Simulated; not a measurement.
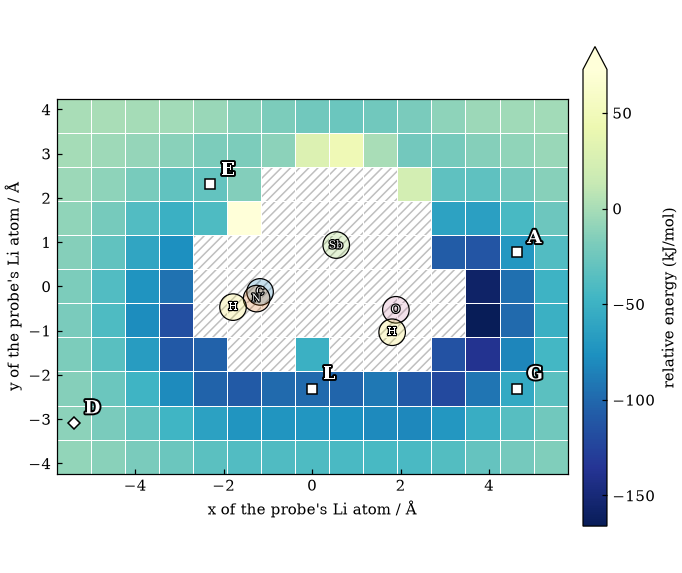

CH₂NOSb (SMILES [OH][Sb]1[CH]=[N]1) with the probe Li+. The probe is moved over the molecule's main plane. First axis: x of the probe's Li atom. Second axis: y of the probe's Li atom. Nothing is relaxed (molecule and probe rigid). Grid: 15 × 11 points. At 37 points there is no value (left out of the scan, as a rule where atoms come close). Energies: kJ/mol, counted from molecule and probe far apart, each relaxed in its own basis (no counterpoise correction). Energies and slopes of some neighbouring points disagree (a jump in structure or state, or too coarse a mesh). Level of theory: RKS PBE0-D4/def2-SVP.

The picture shows one coloured cell a grid point, labelled circles for the molecule's atoms, projected on the plane, one colour for all values above the top of the scale, hatched blanks where no value was computed, lettered points.

Question: Is G the lowest point of the computed grid?

Answer: No. G lies 108 kJ/mol above the lowest grid point, which is at x of the probe's Li atom = 3.85 Å, y of the probe's Li atom = −0.77 Å [nearest 1 O at 1.97 Å].

Question: Rank the lettered points by energy, lowest first.

Answer: L (−99 kJ/mol), A (−72 kJ/mol), G (−58 kJ/mol), E (−31 kJ/mol), D (−12 kJ/mol).

Cost: the run behind this (7 atoms in its input) took 8.4 min (wall time) on one thread of Arm Neoverse V2. The command was `dft run input.yaml --threads 1 --pin off --max-ram 2560MiB --backend cpu --events-out ev --progress --plain --runs-dir out`. The host was shared, so the time is rough. The program was a development build.
